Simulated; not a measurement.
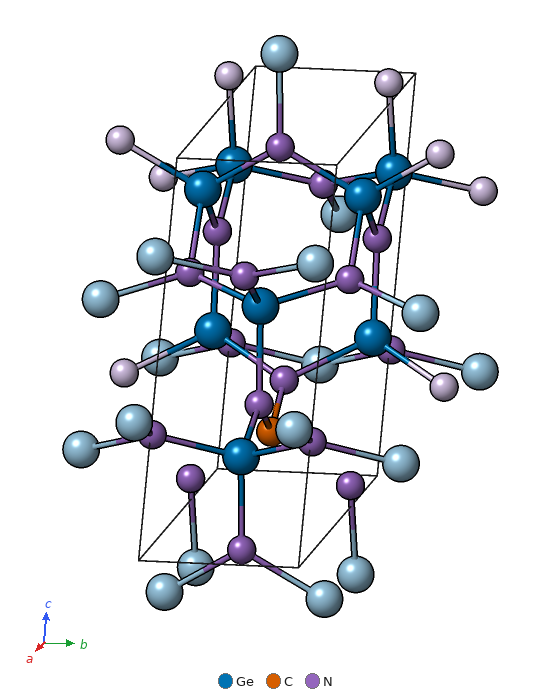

The figure gives a ball-and-stick picture of the atoms, viewed slightly off an axis. The wireframe shows the conventional unit cell. Neighbours across the faces are drawn wherever a bond reaches them, in fainter colours.

Ge5CN8, space group Pm (No. 6), a = 7.652 Å, b = 3.023 Å, c = 7.771 Å, α = 90.00°, β = 118.67°, γ = 90.00°. The structure was taken from a structure type filled with these elements by a generator (whether the compound takes this form wasn't checked). Earlier steps of the study, as a rule a relaxation of our own, may have changed the cell and positions, so they can lie some per cent off the listed ones. A calculation with the program used it as input.

This one geometry was computed with an electronic-structure code (DFT, plane waves, PAW) at five levels of theory: PBE0, r2SCAN, PBE, HSE06 and PBE with spin-orbit coupling. It was relaxed beforehand with r2SCAN.

Which level gives the highest pressure at this volume, and what does that say about its equilibrium volume?

Answer. Highest: PBE (6.4 GPa) and PBE with spin-orbit coupling (6.4 GPa), which points to the largest equilibrium volume. Lowest, with the smallest volume: PBE0 (-1.6 GPa) and HSE06 (-1.4 GPa). Levels within 0.5 GPa of each other can't be told apart.

How does the band gap change with the level of theory?

Answer. PBE with spin-orbit coupling: a gap of 1.21 eV, indirect; PBE: a gap of 1.21 eV, indirect; r2SCAN: a gap of 1.50 eV, indirect; HSE06: a gap of 2.53 eV, indirect; PBE0: a gap of 3.26 eV, indirect.

Collect the results in a table.

Answer.
| level | cutoff (eV) | k-mesh of the run's cell | gap (eV) | pressure (GPa) |
| --- | --- | --- | --- | --- |
| PBE0 | 420 | 2×6×2 | 3.26 | -1.6 |
| r2SCAN | 500 | 4×8×4 | 1.50 | 0.0 |
| PBE | 420 | 4×8×4 | 1.21 | 6.4 |
| HSE06 | 420 | 2×6×2 | 2.53 | -1.4 |
| PBE with spin-orbit coupling | 420 | 4×8×4 | 1.21 | 6.4 |

Gaps are taken on the k-mesh, the band path or extra points of each run.

Time and hardware: 5 timed runs behind this (inputs of 14 atoms) took 8.4 to 71 s of wall time each (median 16 s), on one NVIDIA H100 GPU, with 2 threads of AMD EPYC 7R13 (Zen 3). Of these: r2SCAN single point, 8.4 s; PBE band structure, 14 s; HSE06 single point, 66 s; PBE0 single point, 71 s. This isn't a like-for-like benchmark. The hosts were shared, so the times are rough. The program was a development build.
